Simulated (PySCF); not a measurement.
The calculation's input:

```
{"job": {"kind": "nmr", "xc": "PBE0", "basis": "pcSseg-1", "pop": false}, "charge": 0, "multiplicity": 1}
C      0.017000    -1.854900    -0.812800
C     -0.419300    -0.296400    -0.902500
F     -0.220400     0.442100    -1.970400
C      0.315100     0.536800     0.288700
N      0.077500     1.848100     0.377700
O      1.037800     0.032900     1.139800
C     -1.863600    -0.117900    -0.607000
F     -2.101600    -0.333700     0.761600
F     -2.287100     1.126500    -0.817400
F     -2.596800    -1.044200    -1.348700
H      1.008700    -2.088200    -1.291500
H     -0.002900    -2.038100     0.211100
H     -0.698900    -2.452600    -1.382800
H     -0.419400     2.487800    -0.285400
H      0.705700     2.227400     1.099600
```

Launched as:

```sh
OMP_NUM_THREADS=1 python probes_run.py task.json out
```

Geometry: GFN2-xTB, MD frame at 250 fs, 600 K.

Theory: PBE0/pcSseg-1, SCF density, gas phase, non-relativistic (PySCF 2.14.0).

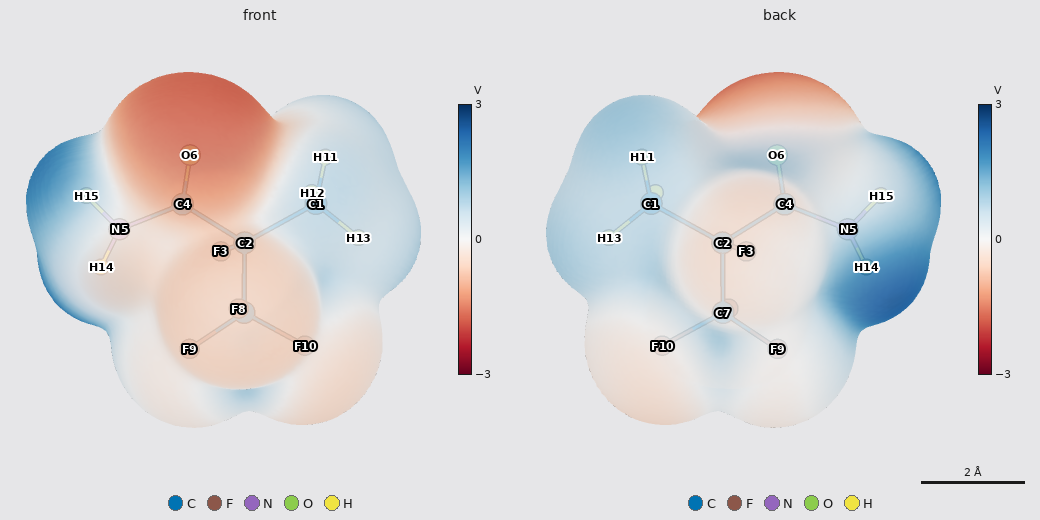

C4H5F4NO (SMILES C[C@](F)(C(N)=O)C(F)(F)F). The molecular electrostatic potential painted on the density surface at 0.002 e/bohr³, seen from the front and from behind; red is negative and blue positive.

> Describe the electrostatic potential map.

The most negative region (about −1.7 V) lies over O6, the most positive (about +2.4 V) over H14. O6 is a likely acceptor of a hydrogen bond.

> How polar is the molecule by this calculation?

Its dipole moment is 2.15 D.

Run time: the PBE0/pcSseg-1 NMR shielding run behind this (15 atoms in its input) took 33 s of wall time on one thread of Intel Xeon Platinum 8488C, with a peak memory of 0.86 GiB. The host was shared with other jobs.
